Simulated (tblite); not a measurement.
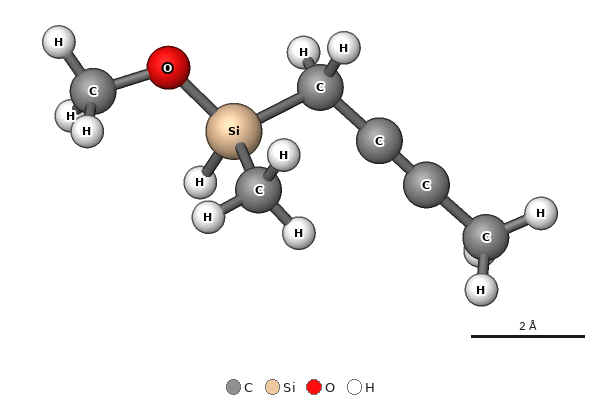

Figure 1. The structure as given in the input (ball-and-stick view, seen at a tilt).

## Geometry relaxation, with input and output: C$_{6}$H$_{12}$OSi (part 1 of 2)

C$_{6}$H$_{12}$OSi, computed with GFN2-xTB geometry optimisation, gas phase (tblite 0.8.0).

It belongs to a series of runs on one base structure; here: H on Si replaced by OCH3.

The input
```
{"job": {"kind": "relax", "xc": "GFN2-xTB", "basis": "xTB"}, "charge": 0, "multiplicity": 1}
C      4.108500    -0.283800    -0.865700
C      2.843900    -0.266700    -0.115900
C      1.831300    -0.266300     0.521200
C      0.571200    -0.249500     1.286000
Si    -0.966400     0.125200     0.280400
C     -1.159700    -1.108000    -1.112400
O     -2.337200     0.190100     1.227500
C     -3.475900     0.867700     0.736600
H      3.918600    -0.511200    -1.917700
H      4.783500    -1.036500    -0.466800
H      4.592900     0.691000    -0.811200
H      0.433200    -1.236300     1.775500
H      0.642600     0.484800     2.108800
H     -0.807700     1.473500    -0.337700
H     -2.035600    -0.868000    -1.719000
H     -0.281300    -1.100000    -1.752800
H     -1.273900    -2.117100    -0.711000
H     -3.271800     1.917800     0.554100
H     -3.855600     0.394400    -0.177800
H     -4.265500     0.801100     1.494800
```

The first line tells a small driver script what to run in tblite; the rest is the geometry in Å.

Run on 1 CPU thread, shared host.

Launch command:
```bash
OMP_NUM_THREADS=1 python <driver script> task.json out
```

What the program printed
```
step      E/eV     max force
  0    -672.82150    1.383
  1    -672.84117    2.998
  2    -672.88168    0.585
  3    -672.89478    0.285
  4    -672.90905    0.269
  5    -672.92618    0.304
  6    -672.93733    0.270
  7    -672.94634    0.205
  8    -672.95348    0.190
  9    -672.95976    0.178
 10    -672.96432    0.180
 11    -672.96848    0.176
 12    -672.97329    0.191
 13    -672.97912    0.229
 14    -672.98551    0.250
 15    -672.99177    0.292
 16    -672.99757    0.258
 17    -673.00318    0.173
 18    -673.00790    0.157
 19    -673.01091    0.113
 20    -673.01276    0.107
 21    -673.01434    0.123
 22    -673.01589    0.105
 23    -673.01706    0.090
 24    -673.01783    0.058
 25    -673.01851    0.060
 26    -673.01934    0.073
 27    -673.02021    0.086
 28    -673.02091    0.067
 29    -673.02146    0.060
 30    -673.02197    0.061
 31    -673.02246    0.055
 32    -673.02285    0.049
 33    -673.02312    0.043
 34    -673.02334    0.038
 35    -673.02355    0.042
 36    -673.02374    0.030
 37    -673.02386    0.021
 38    -673.02395    0.021
 39    -673.02404    0.025
 40    -673.02416    0.026
 41    -673.02436    0.039
 42    -673.02467    0.051
 43    -673.02510    0.052
 44    -673.02561    0.075
 45    -673.02615    0.071
 46    -673.02665    0.052
 47    -673.02709    0.055
 48    -673.02753    0.055
 49    -673.02807    0.074
 50    -673.02870    0.072
 51    -673.02945    0.056
 52    -673.03023    0.060
 53    -673.03087    0.059
 54    -673.03139    0.066
 55    -673.03186    0.053
 56    -673.03207    0.059
 57    -673.03233    0.029
 58    -673.03244    0.026
 59    -673.03261    0.027
 60    -673.03276    0.030
 61    -673.03295    0.030
 62    -673.03308    0.023
 63    -673.03317    0.024
 64    -673.03326    0.023
 65    -673.03339    0.025
 66    -673.03354    0.024
 67    -673.03363    0.018
 68    -673.03368    0.017
 69    -673.03372    0.016
 70    -673.03377    0.018
 71    -673.03383    0.016
 72    -673.03387    0.014
 73    -673.03391    0.016
 74    -673.03396    0.015
 75    -673.03401    0.015
 76    -673.03405    0.014
 77    -673.03408    0.012
 78    -673.03411    0.015
 79    -673.03414    0.016
 80    -673.03419    0.017
 81    -673.03426    0.020
 82    -673.03432    0.017
 83    -673.03435    0.011
 84    -673.03437    0.010
```

Trajectory as extended XYZ (Å, eV, eV/Å), 24 of the 85 frames kept, from step=0 to step=84
```
20
Properties=species:S:1:pos:R:3:forces:R:3 step=0 energy=-672.82150
C     4.1085   -0.2838   -0.8657   -0.5790   0.0710   0.1100
C     2.8439   -0.2667   -0.1159    0.7950  -0.0360  -0.4290
C     1.8313   -0.2663    0.5212   -1.2400   0.0730   0.6070
C     0.5712   -0.2495    1.2860    0.7930  -0.4020   0.7000
Si   -0.9664    0.1252    0.2804   -0.6160   1.0290  -0.0630
C    -1.1597   -1.1080   -1.1124   -0.1270  -0.4100  -0.3190
O    -2.3372    0.1901    1.2275    0.3990   0.3040  -0.5840
C    -3.4759    0.8677    0.7366   -0.2500  -0.5470   0.3930
H     3.9186   -0.5112   -1.9177   -0.0560   0.0010   0.1000
H     4.7835   -1.0365   -0.4668   -0.0110  -0.0510   0.0960
H     4.5929    0.6910   -0.8112   -0.0480  -0.0020   0.0690
H     0.4332   -1.2363    1.7755    0.2440   0.3860  -0.2240
H     0.6426    0.4848    2.1088    0.1810  -0.2480  -0.3260
H    -0.8077    1.4735   -0.3377    0.0020  -0.1640   0.1240
H    -2.0356   -0.8680   -1.7190    0.1820  -0.1920   0.0240
H    -0.2813   -1.1000   -1.7528   -0.1250  -0.0610  -0.0130
H    -1.2739   -2.1171   -0.7110   -0.0510   0.0780  -0.2130
H    -3.2718    1.9178    0.5541    0.1400   0.0860  -0.1240
H    -3.8556    0.3944   -0.1778    0.1730   0.1350   0.0890
H    -4.2655    0.8011    1.4948    0.1910  -0.0510  -0.0170
20
Properties=species:S:1:pos:R:3:forces:R:3 step=4 energy=-672.90905
C     4.0892   -0.2826   -0.8584   -0.1050   0.0180  -0.0010
C     2.8377   -0.2685   -0.1086   -0.1380  -0.0090   0.0960
C     1.8134   -0.2628    0.5238    0.0040   0.0240  -0.0880
C     0.5824   -0.2555    1.2982   -0.0270  -0.0540   0.1570
Si   -0.9672    0.1555    0.2709   -0.0220   0.1110  -0.0610
C    -1.1613   -1.1129   -1.1159   -0.0260  -0.1000  -0.0950
O    -2.3235    0.2084    1.2050    0.2360   0.0920  -0.0920
C    -3.4784    0.8589    0.7461   -0.0900  -0.1340   0.0900
H     3.9117   -0.5113   -1.9121   -0.1090   0.0030   0.0880
H     4.7746   -1.0338   -0.4625   -0.0960  -0.0080   0.0750
H     4.5855    0.6886   -0.8058   -0.1100  -0.0060   0.0710
H     0.4483   -1.2330    1.7724    0.1130   0.0450  -0.0380
H     0.6600    0.4788    2.1035    0.1560  -0.0360  -0.0070
H    -0.8049    1.4793   -0.3364    0.0710   0.1780  -0.0530
H    -2.0317   -0.8816   -1.7255    0.0440  -0.1080  -0.0450
H    -0.2864   -1.1056   -1.7573   -0.0370  -0.0610  -0.0440
H    -1.2786   -2.1207   -0.7219   -0.0240   0.0310  -0.0760
H    -3.2689    1.9089    0.5496   -0.0010   0.1000  -0.0450
H    -3.8473    0.3992   -0.1739    0.0210  -0.0020   0.0120
H    -4.2598    0.7932    1.5057    0.1380  -0.0850   0.0580
20
Properties=species:S:1:pos:R:3:forces:R:3 step=7 energy=-672.94634
C     4.0618   -0.2818   -0.8459    0.0580  -0.0070  -0.0170
C     2.8199   -0.2714   -0.0943   -0.0260   0.0180  -0.0440
C     1.7887   -0.2568    0.5191    0.0340  -0.0150  -0.0520
C     0.5751   -0.2551    1.3077    0.0330   0.0180   0.0390
Si   -0.9461    0.1812    0.2449   -0.0560  -0.0350  -0.0590
C    -1.1614   -1.1173   -1.1241    0.0100  -0.0420  -0.1320
O    -2.2893    0.2399    1.1817    0.0230  -0.0310   0.1340
C    -3.4755    0.8526    0.7554    0.1280   0.0190  -0.0450
H     3.8848   -0.5116   -1.8963   -0.1110  -0.0050  -0.0070
H     4.7460   -1.0296   -0.4475   -0.0260  -0.0810   0.0770
H     4.5587    0.6859   -0.7886   -0.0710   0.0840   0.0430
H     0.4772   -1.2386    1.7720   -0.1000   0.0240   0.0030
H     0.7023    0.4744    2.1083   -0.0620   0.0050   0.0660
H    -0.7886    1.5194   -0.3472    0.1140   0.0200  -0.0620
H    -2.0281   -0.9101   -1.7448   -0.0350   0.0530  -0.0300
H    -0.2934   -1.1220   -1.7720    0.0610  -0.0530  -0.0700
H    -1.2871   -2.1270   -0.7399    0.0400   0.0460   0.0920
H    -3.2736    1.9024    0.5429   -0.1370   0.1410   0.0570
H    -3.8388    0.3990   -0.1686   -0.0670  -0.1080   0.0500
H    -4.2376    0.7686    1.5343    0.1880  -0.0530  -0.0420
20
Properties=species:S:1:pos:R:3:forces:R:3 step=11 energy=-672.96848
C     4.0532   -0.2825   -0.8404   -0.0570   0.0050   0.0050
C     2.8091   -0.2696   -0.0966   -0.0360   0.0000   0.0170
C     1.7775   -0.2566    0.5135    0.0130  -0.0080   0.0720
C     0.5721   -0.2495    1.3124   -0.0490  -0.0030  -0.0240
Si   -0.9366    0.1894    0.2225    0.0790   0.0170  -0.0020
C    -1.1580   -1.1209   -1.1469    0.0270   0.0600   0.0380
O    -2.2633    0.2562    1.1842    0.0730   0.0870  -0.1340
C    -3.4544    0.8536    0.7544   -0.0500  -0.0270   0.0630
H     3.8534   -0.5122   -1.8878    0.0610   0.0070   0.0110
H     4.7243   -1.0385   -0.4284   -0.0120   0.0470  -0.0470
H     4.5314    0.6960   -0.7729    0.0120  -0.0560  -0.0270
H     0.4706   -1.2360    1.7723   -0.1080   0.0500  -0.0220
H     0.7099    0.4722    2.1217   -0.1110  -0.0180  -0.0450
H    -0.7571    1.5365   -0.3640    0.0640  -0.1320  -0.0230
H    -2.0314   -0.9162   -1.7628    0.0580   0.0100  -0.0020
H    -0.2872   -1.1423   -1.7948   -0.0380  -0.0300  -0.0230
H    -1.2836   -2.1205   -0.7325    0.0220   0.0740   0.0100
H    -3.3010    1.9175    0.5501   -0.0050  -0.0670   0.0030
H    -3.8409    0.3800   -0.1529    0.0830  -0.0070   0.0450
H    -4.1929    0.7454    1.5458   -0.0260  -0.0100   0.0860
20
Properties=species:S:1:pos:R:3:forces:R:3 step=15 energy=-672.99177
C     4.0275   -0.2823   -0.8328    0.0220   0.0070  -0.0410
C     2.7850   -0.2673   -0.0957   -0.0240  -0.0190   0.0450
C     1.7672   -0.2604    0.5344    0.0470  -0.0220   0.0750
C     0.5549   -0.2433    1.3113   -0.0240  -0.0600   0.1030
Si   -0.9038    0.2027    0.1875   -0.0850   0.0330  -0.0830
C    -1.1429   -1.1084   -1.1678    0.0050  -0.0920  -0.0490
O    -2.2113    0.3041    1.1557   -0.0100   0.0200   0.1290
C    -3.4380    0.8485    0.7719   -0.0340  -0.0520   0.0500
H     3.8334   -0.5116   -1.8791    0.0460  -0.0060  -0.0630
H     4.6956   -1.0368   -0.4189    0.0440  -0.0030  -0.0210
H     4.5034    0.6946   -0.7627    0.0640   0.0130  -0.0320
H     0.4191   -1.2226    1.7677   -0.0480  -0.1090   0.0200
H     0.6759    0.4689    2.1271   -0.0700   0.0870   0.0060
H    -0.6893    1.5206   -0.4016    0.1010   0.2010  -0.1860
H    -2.0178   -0.9155   -1.7850    0.0180   0.0270   0.0470
H    -0.2879   -1.1765   -1.8322    0.0340   0.0540   0.0270
H    -1.2718   -2.0891   -0.7158   -0.0400  -0.0390  -0.0200
H    -3.3414    1.9162    0.5622    0.0290  -0.0130  -0.0230
H    -3.8204    0.3496   -0.1191   -0.0430  -0.0020  -0.0420
H    -4.1426    0.7108    1.5900   -0.0300  -0.0250   0.0590
20
Properties=species:S:1:pos:R:3:forces:R:3 step=18 energy=-673.00790
C     4.0110   -0.2811   -0.8328    0.0320  -0.0130   0.0280
C     2.7672   -0.2688   -0.0896    0.0970  -0.0120  -0.0370
C     1.7657   -0.2676    0.5669   -0.0240  -0.0450   0.0800
C     0.5364   -0.2472    1.3216   -0.0120   0.0370  -0.1070
Si   -0.8883    0.2204    0.1527    0.0530   0.1430   0.0390
C    -1.1305   -1.1085   -1.1849   -0.0150   0.0540   0.0720
O    -2.1746    0.3440    1.1485   -0.0610  -0.0010   0.0250
C    -3.4332    0.8373    0.7931    0.0770   0.0630  -0.0640
H     3.8300   -0.5116   -1.8823   -0.0280   0.0060  -0.0070
H     4.6825   -1.0336   -0.4189    0.0200  -0.0160  -0.0110
H     4.4950    0.6927   -0.7627    0.0030   0.0200  -0.0190
H     0.3707   -1.2276    1.7673    0.0100  -0.0300   0.0470
H     0.6346    0.4783    2.1293   -0.0440  -0.0150   0.0300
H    -0.6246    1.5316   -0.4575    0.0130   0.0150  -0.0860
H    -2.0049   -0.9102   -1.7941   -0.0940   0.0030  -0.0480
H    -0.2834   -1.1926   -1.8544    0.0850   0.0370   0.0300
H    -1.2693   -2.0725   -0.7073   -0.0390  -0.1390  -0.0400
H    -3.3655    1.9077    0.5683   -0.0480  -0.0800   0.0510
H    -3.8095    0.3281   -0.0982   -0.0680  -0.0130   0.0920
H    -4.1144    0.6832    1.6321    0.0440  -0.0160  -0.0770
20
Properties=species:S:1:pos:R:3:forces:R:3 step=22 energy=-673.01589
C     4.0091   -0.2819   -0.8310    0.0080  -0.0030  -0.0050
C     2.7663   -0.2717   -0.0850   -0.0110  -0.0090   0.0550
C     1.7717   -0.2772    0.5848    0.0520   0.0020  -0.0320
C     0.5299   -0.2469    1.3187    0.0330  -0.0110   0.0390
Si   -0.8784    0.2425    0.1419   -0.0200  -0.0780  -0.0450
C    -1.1303   -1.1046   -1.1843   -0.0270  -0.0220  -0.0140
O    -2.1608    0.3601    1.1454    0.0380   0.0330  -0.0470
C    -3.4255    0.8348    0.7973   -0.0410  -0.0300   0.0250
H     3.8236   -0.5103   -1.8813   -0.0250  -0.0010   0.0250
H     4.6819   -1.0351   -0.4210    0.0280  -0.0050  -0.0120
H     4.4915    0.6938   -0.7655   -0.0030  -0.0060   0.0030
H     0.3534   -1.2264    1.7701   -0.0030   0.0430  -0.0350
H     0.6119    0.4763    2.1322    0.0170  -0.0180  -0.0020
H    -0.5978    1.5395   -0.4947   -0.0210  -0.0170  -0.0270
H    -2.0066   -0.9091   -1.8004    0.0480   0.0010   0.0260
H    -0.2757   -1.1907   -1.8508   -0.0430   0.0470   0.0830
H    -1.2735   -2.0782   -0.7152   -0.0030   0.0610  -0.0430
H    -3.3820    1.9021    0.5760   -0.0150   0.0510  -0.0130
H    -3.8165    0.3155   -0.0791   -0.0060  -0.0300  -0.0230
H    -4.0973    0.6697    1.6388   -0.0060  -0.0080   0.0420
20
Properties=species:S:1:pos:R:3:forces:R:3 step=26 energy=-673.01934
C     4.0089   -0.2837   -0.8284    0.0120  -0.0070   0.0110
C     2.7711   -0.2755   -0.0749    0.0510  -0.0100   0.0100
C     1.7773   -0.2816    0.5945   -0.0360   0.0190   0.0170
C     0.5301   -0.2452    1.3181   -0.0210   0.0170  -0.0250
Si   -0.8718    0.2448    0.1290    0.0030   0.0420   0.0470
C    -1.1340   -1.1025   -1.1850    0.0110   0.0090  -0.0030
O    -2.1488    0.3792    1.1338   -0.0380   0.0220   0.0250
C    -3.4267    0.8320    0.8020    0.0000   0.0230  -0.0120
H     3.8133   -0.5104   -1.8765   -0.0160  -0.0100   0.0000
H     4.6866   -1.0364   -0.4251    0.0240   0.0020  -0.0150
H     4.4884    0.6932   -0.7658    0.0110  -0.0010   0.0040
H     0.3411   -1.2216    1.7657    0.0010  -0.0380  -0.0100
H     0.6030    0.4734    2.1350    0.0350   0.0230   0.0030
H    -0.5855    1.5357   -0.5218   -0.0160  -0.0430  -0.0090
H    -2.0030   -0.9063   -1.8044   -0.0380   0.0310  -0.0460
H    -0.2741   -1.1817   -1.8386    0.0510   0.0020  -0.0520
H    -1.2777   -2.0751   -0.7239   -0.0210  -0.0490   0.0360
H    -3.3981    1.9023    0.5789   -0.0440  -0.0390  -0.0080
H    -3.8198    0.3026   -0.0692    0.0050   0.0110   0.0150
H    -4.0856    0.6590    1.6534    0.0240  -0.0020   0.0110
20
Properties=species:S:1:pos:R:3:forces:R:3 step=29 energy=-673.02146
C     4.0120   -0.2860   -0.8256   -0.0070  -0.0020   0.0120
C     2.7799   -0.2801   -0.0626   -0.0080  -0.0080   0.0290
C     1.7797   -0.2805    0.5981   -0.0030   0.0090  -0.0170
C     0.5297   -0.2426    1.3177   -0.0040  -0.0050  -0.0020
Si   -0.8712    0.2471    0.1263   -0.0120   0.0100   0.0250
C    -1.1363   -1.1026   -1.1875    0.0160   0.0180   0.0080
O    -2.1462    0.3947    1.1303    0.0030   0.0030   0.0360
C    -3.4302    0.8318    0.8040    0.0100  -0.0090   0.0210
H     3.8027   -0.5122   -1.8721    0.0120   0.0000   0.0200
H     4.6955   -1.0377   -0.4301    0.0160   0.0060  -0.0180
H     4.4883    0.6929   -0.7647    0.0140  -0.0170  -0.0100
H     0.3360   -1.2228    1.7593    0.0180   0.0190  -0.0070
H     0.6067    0.4746    2.1371    0.0040  -0.0150  -0.0210
H    -0.5835    1.5274   -0.5399   -0.0020  -0.0010  -0.0120
H    -2.0037   -0.8997   -1.8119    0.0420  -0.0060   0.0000
H    -0.2680   -1.1733   -1.8347   -0.0340  -0.0420  -0.0250
H    -1.2839   -2.0773   -0.7262   -0.0010   0.0290  -0.0300
H    -3.4152    1.9007    0.5779   -0.0440  -0.0050  -0.0110
H    -3.8221    0.2954   -0.0635   -0.0070   0.0060   0.0280
H    -4.0753    0.6524    1.6651   -0.0100   0.0090  -0.0260
20
Properties=species:S:1:pos:R:3:forces:R:3 step=33 energy=-673.02312
C     4.0123   -0.2886   -0.8205    0.0210  -0.0040  -0.0020
C     2.7862   -0.2853   -0.0484    0.0190   0.0010  -0.0110
C     1.7788   -0.2786    0.6005    0.0010  -0.0060  -0.0170
C     0.5274   -0.2406    1.3161    0.0060   0.0040  -0.0070
Si   -0.8706    0.2523    0.1242    0.0020   0.0030  -0.0210
C    -1.1340   -1.0982   -1.1899   -0.0020   0.0000  -0.0100
O    -2.1402    0.4125    1.1327    0.0060   0.0120  -0.0010
C    -3.4309    0.8305    0.8104   -0.0180   0.0020   0.0020
H     3.7951   -0.5138   -1.8649   -0.0030  -0.0030  -0.0020
H     4.7041   -1.0381   -0.4367    0.0060  -0.0140   0.0130
H     4.4896    0.6898   -0.7653    0.0060   0.0070   0.0020
H     0.3314   -1.2212    1.7535    0.0120  -0.0060   0.0130
H     0.6069    0.4739    2.1362   -0.0130   0.0050   0.0100
H    -0.5769    1.5210   -0.5603   -0.0050   0.0200   0.0060
H    -1.9959   -0.8942   -1.8196   -0.0100   0.0180  -0.0040
H    -0.2685   -1.1773   -1.8392    0.0100  -0.0170   0.0000
H    -1.2888   -2.0723   -0.7322   -0.0040  -0.0020   0.0020
H    -3.4399    1.8975    0.5763    0.0050   0.0110   0.0060
H    -3.8235    0.2869   -0.0512    0.0040  -0.0340   0.0050
H    -4.0677    0.6462    1.6750   -0.0400   0.0030   0.0160
20
Properties=species:S:1:pos:R:3:forces:R:3 step=37 energy=-673.02386
C     4.0194   -0.2905   -0.8196   -0.0030  -0.0020   0.0000
C     2.7943   -0.2871   -0.0449   -0.0060   0.0040  -0.0030
C     1.7802   -0.2778    0.5940    0.0050   0.0050   0.0050
C     0.5300   -0.2401    1.3137    0.0000   0.0000  -0.0060
Si   -0.8741    0.2524    0.1262    0.0020   0.0030   0.0060
C    -1.1351   -1.0974   -1.1901   -0.0050  -0.0010  -0.0040
O    -2.1441    0.4151    1.1366   -0.0090   0.0050  -0.0150
C    -3.4368    0.8307    0.8119    0.0030  -0.0050   0.0030
H     3.7957   -0.5152   -1.8630    0.0140  -0.0050   0.0000
H     4.7124   -1.0407   -0.4382   -0.0050   0.0020   0.0060
H     4.4955    0.6889   -0.7665    0.0060  -0.0090   0.0040
H     0.3390   -1.2213    1.7537    0.0030   0.0090  -0.0070
H     0.6087    0.4740    2.1352    0.0010  -0.0010  -0.0160
H    -0.5854    1.5227   -0.5595   -0.0030   0.0070   0.0140
H    -1.9953   -0.8882   -1.8206   -0.0040   0.0060  -0.0080
H    -0.2682   -1.1798   -1.8375    0.0030   0.0010   0.0030
H    -1.2928   -2.0726   -0.7357   -0.0150   0.0050   0.0090
H    -3.4442    1.8979    0.5750   -0.0060  -0.0200  -0.0010
H    -3.8250    0.2811   -0.0485    0.0010  -0.0050   0.0160
H    -4.0796    0.6499    1.6746    0.0170   0.0010  -0.0070
20
Properties=species:S:1:pos:R:3:forces:R:3 step=40 energy=-673.02416
C     4.0191   -0.2917   -0.8180    0.0040  -0.0010   0.0000
C     2.7945   -0.2873   -0.0431   -0.0040   0.0020  -0.0070
C     1.7805   -0.2775    0.5955    0.0040   0.0030   0.0020
C     0.5289   -0.2391    1.3118   -0.0010   0.0020   0.0000
Si   -0.8715    0.2560    0.1219   -0.0150  -0.0120  -0.0180
C    -1.1349   -1.0960   -1.1935   -0.0060   0.0080   0.0080
O    -2.1398    0.4241    1.1328    0.0130  -0.0120   0.0160
C    -3.4367    0.8290    0.8152    0.0040  -0.0100  -0.0070
H     3.7949   -0.5167   -1.8612    0.0150  -0.0050  -0.0030
H     4.7119   -1.0418   -0.4365   -0.0020  -0.0040   0.0070
H     4.4956    0.6872   -0.7648    0.0100  -0.0020   0.0010
H     0.3365   -1.2194    1.7522   -0.0020  -0.0070  -0.0070
H     0.6058    0.4742    2.1335    0.0040   0.0150  -0.0040
H    -0.5802    1.5249   -0.5641    0.0000   0.0120   0.0080
H    -1.9943   -0.8845   -1.8256    0.0170  -0.0040   0.0050
H    -0.2669   -1.1839   -1.8399   -0.0170   0.0050   0.0180
H    -1.2967   -2.0692   -0.7347   -0.0150   0.0190  -0.0080
H    -3.4531    1.8947    0.5757   -0.0100   0.0050  -0.0120
H    -3.8240    0.2730   -0.0404   -0.0160  -0.0100  -0.0130
H    -4.0748    0.6462    1.6803    0.0160  -0.0040   0.0150
```

The GFN2-xTB geometry optimisation behind this (20 atoms in its input) took 0.67 s on one thread of Arm Neoverse V1, with a peak memory of 0.18 GiB. The machine was shared with other jobs.
